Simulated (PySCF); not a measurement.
**Run report: CH$_{8}$BOPSi, excited-state calculation**

- system: CH$_{8}$BOPSi, SMILES BP[SiH2]OC
- method: ADC(2)/BFD-VDZ, RHF, core potentials bfd (PySCF 2.14.0)

The geometry comes from this level: GFN2-xTB.

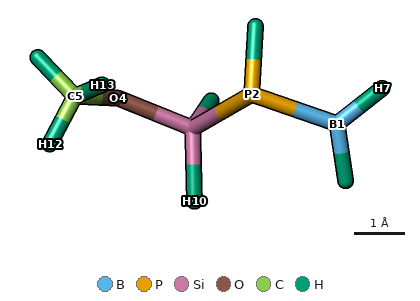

The input geometry (stick view, seen at a tilt; atoms are numbered from 1 in the order of the input).

## Input (calc.py)
```python
# BP[SiH2]OC
from pyscf import gto, scf, adc

mol = gto.M(
    atom=[
    ('B', (-0.913190, 2.169490, 1.697570)),
    ('P', (-0.673740, 0.449780, 1.146050)),
    ('Si', (0.263310, 0.483360, -0.883360)),
    ('O', (0.388130, -1.033000, -1.430140)),
    ('C', (0.849200, -2.179490, -0.776430)),
    ('H', (0.013530, 2.884710, 1.692530)),
    ('H', (-1.920530, 2.506320, 2.184560)),
    ('H', (-1.945680, -0.007110, 0.869140)),
    ('H', (-0.530240, 1.045860, -1.968710)),
    ('H', (1.562940, 1.137790, -0.698150)),
    ('H', (0.458790, -3.050040, -1.304850)),
    ('H', (1.941160, -2.208960, -0.789820)),
    ('H', (0.506310, -2.198710, 0.261600)),
],
    basis='bfd-vdz',
    max_memory=1860,
    ecp='bfd',
    charge=0,
    verbose=3,
    spin=0,
)

hf = scf.RHF(mol)
hf.kernel()

myadc = adc.ADC(hf)
myadc.method = 'adc(2)'

myadc.method_type = 'ee'
e, vec, osc, x = myadc.kernel(nroots=5)

roots = e * 27.211386
print('root  energy (eV)  strength')
for i, (w, f) in enumerate(zip(roots, osc), 1):
    print('%3d %10.4f %10.5f' % (i, w, f))
```

Run as:
```bash
OMP_NUM_THREADS=1 python calc.py
```

## What the program printed
```
converged SCF energy = -38.8309783767357
MP2 correlation energy of reference state (a.u.) = -0.62620962
root  energy (eV)  strength
  1     5.0776    0.17007
  2     5.8804    0.07870
  3     6.7299    0.00486
  4     7.0587    0.00099
  5     7.2668    0.07654
```

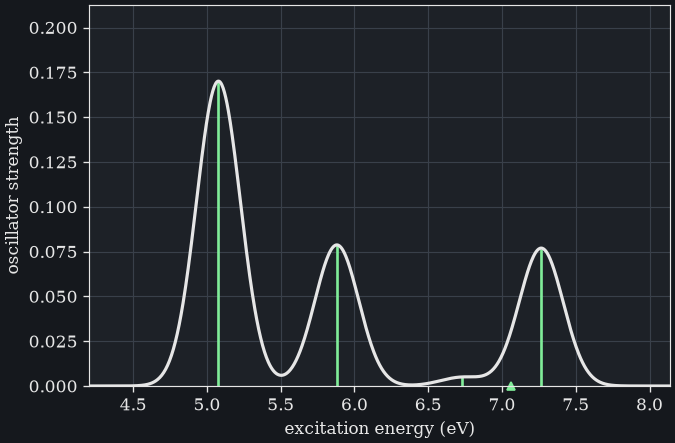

Computed excitations as sticks (degenerate states added up, dark ones marked on the axis), with a Gaussian envelope of 0.35 eV full width at half maximum, scaled to the tallest. Of the 5 states the lowest lies at 5.08 eV (f = 0.170); the strongest line is at 5.08 eV, or 244 nm (f = 0.170).

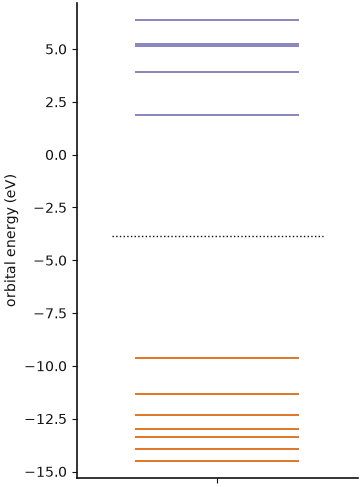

Orbital energies near the frontier (SCF reference); the dotted line parts filled from empty levels, and levels within 0.02 eV of each other stand side by side. Highest filled −9.61 eV, lowest empty 1.88 eV, 11.49 eV apart.

## Results in brief

```csv
quantity,value
outcome,converged
SCF energy,−38.830978 hartree
correlation energy,−0.626210 hartree
basis functions,105
HOMO of the SCF reference,−9.61 eV
LUMO of the SCF reference,1.88 eV
lowest excitation,5.08 eV
hardware,"1 thread of AMD EPYC (Zen 3), 189 GiB of memory available, shared host"
wall time,9.3 min
peak memory,2.3 GiB
```
